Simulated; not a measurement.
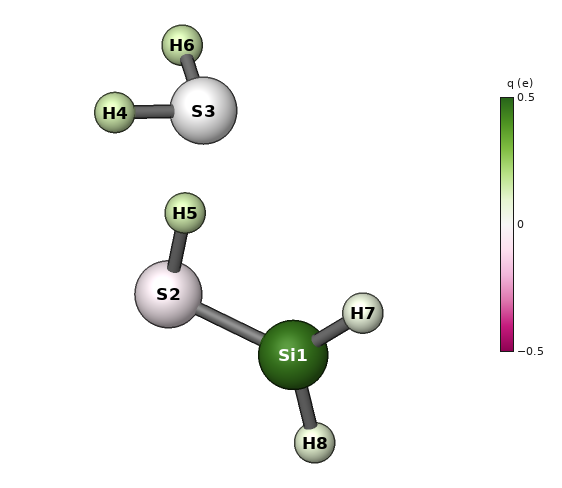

Atoms are coloured by their Mulliken charges. Charge +1, singlet. The geometry was computed by an optimisation with PBE-D4/def2-SVP. No frequency run is at hand to confirm it as a minimum. Properties computed with RKS PBE-D4/def2-SVP.

List the Mulliken charges.

| atom | value (e) |
| --- | --- |
| Si1 | 0.46 |
| S2 | −0.05 |
| S3 | 0.00 |
| H4 | 0.15 |
| H5 | 0.14 |
| H6 | 0.15 |
| H7 | 0.06 |
| H8 | 0.09 |

Mulliken values depend strongly on the basis set and can even reverse the polarity of a bond.

Cost: the run behind this (8 atoms in its input) needed 34 s of wall time on 2 threads of Arm Neoverse V2. The host was shared, so the time is rough. The program was a development build.
